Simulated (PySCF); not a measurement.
## Electronic structure of C₆H₉FS (charge +1, doublet) in real space

Input file:

```
{"job": {"kind": "epr", "basis": "pcH-1"}, "charge": 1, "multiplicity": 2}
F      1.748243     0.721966     1.154784
C      2.095438     0.429462    -0.107672
C      1.261798    -0.159293    -0.956372
C     -0.139195    -0.632058    -0.679879
C     -1.170446     0.507094    -0.582352
C     -1.154076     1.062892     0.832433
S     -0.680653    -0.257796     1.955575
C     -0.247444    -1.404709     0.641430
H      3.107266     0.729727    -0.331752
H      1.637425    -0.334014    -1.952146
H     -0.422402    -1.297267    -1.498422
H     -2.159640     0.101701    -0.802538
H     -0.961164     1.292107    -1.308588
H     -2.120466     1.462158     1.145256
H     -0.420626     1.862601     0.971471
H      0.669127    -1.927477     0.919744
H     -1.050186    -2.145064     0.589118
```

Command:

```sh
OMP_NUM_THREADS=1 python probes_run.py task.json out
```

Geometry: GFN2-xTB.

Theory: PySCF 2.14.0, density-fitted response routines, UKS B3LYP, pcH-1 on C F H S, non-relativistic, mean-field spin-orbit, GIAO.

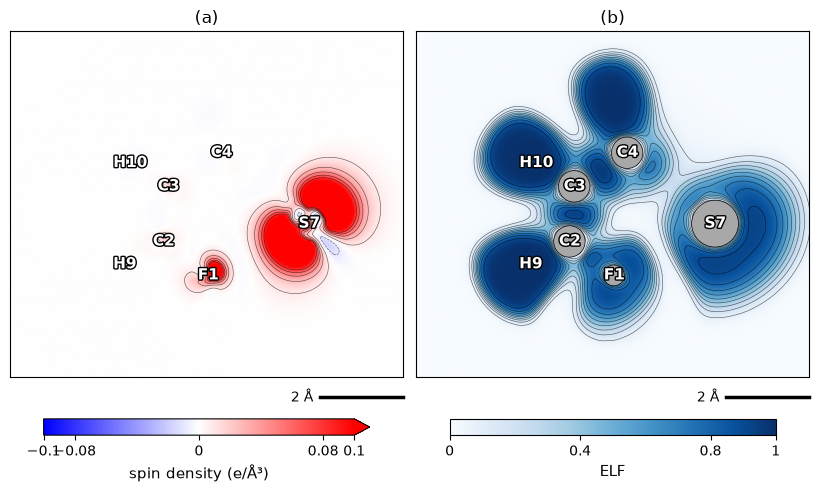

Figure 1. (a) spin density (α minus β); (b) ELF on the plane of atoms C2, C3 and C4. Grey discs cover the atomic cores in the ELF map.

Describe what can be read from this map.

- The plane passes through F, C, S and H nuclei.
- C–C (1.33 Å): the ELF peaks at about 0.95 between the atoms: a short, multiple covalent bond.
- C–F (1.34 Å): the ELF peaks at about 0.85 between the atoms, as expected for a polar covalent bond.
- C–H (1.08 Å): the ELF climbs to about 1 towards the hydrogen, as it does in any bond to H (a covalent bond by its length).
- C–C (1.50 Å): the ELF peaks at about 0.95 between the atoms: localised, covalent bonding.
- The ELF also peaks beside F1 and S7, away from the bonds: non-bonding electrons, paired or unpaired.
- The unpaired spin (1 electron) lies mostly on S7 (about 0.7), in electrons by Hirshfeld's partition.

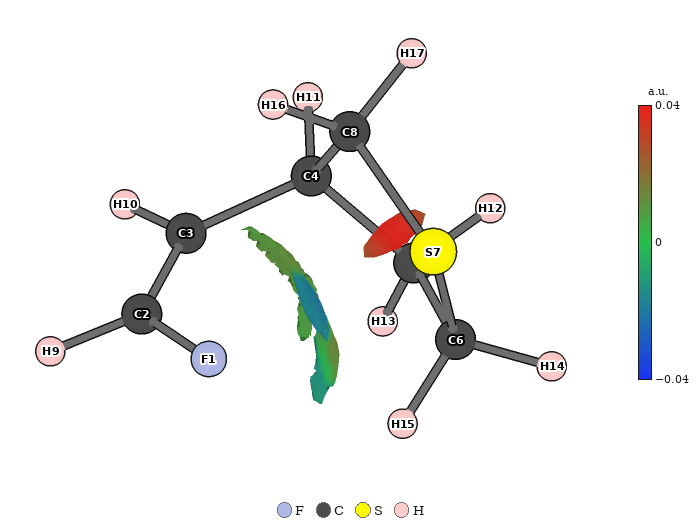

Figure 2. Non-covalent interaction (NCI) plot: the surface where the reduced density gradient is 0.4, for densities under 0.05 a.u., coloured by sign(λ₂)ρ; seen across its widest extent.

Identify the weak interactions.

- Between S7 on one side and F1 on the other: a weak contact, attractive (blue-green) on one side and crowded (olive to red) on the other
- Inside the ring or cage of C4, C5, C6, S7 and C8: steric crowding (red)

The PySCF run behind this (17 atoms in its input) took 1.8 min (wall time) on one thread of Arm Neoverse V1, with a peak memory of 0.97 GiB. The host was shared with other jobs, which can slow a run.
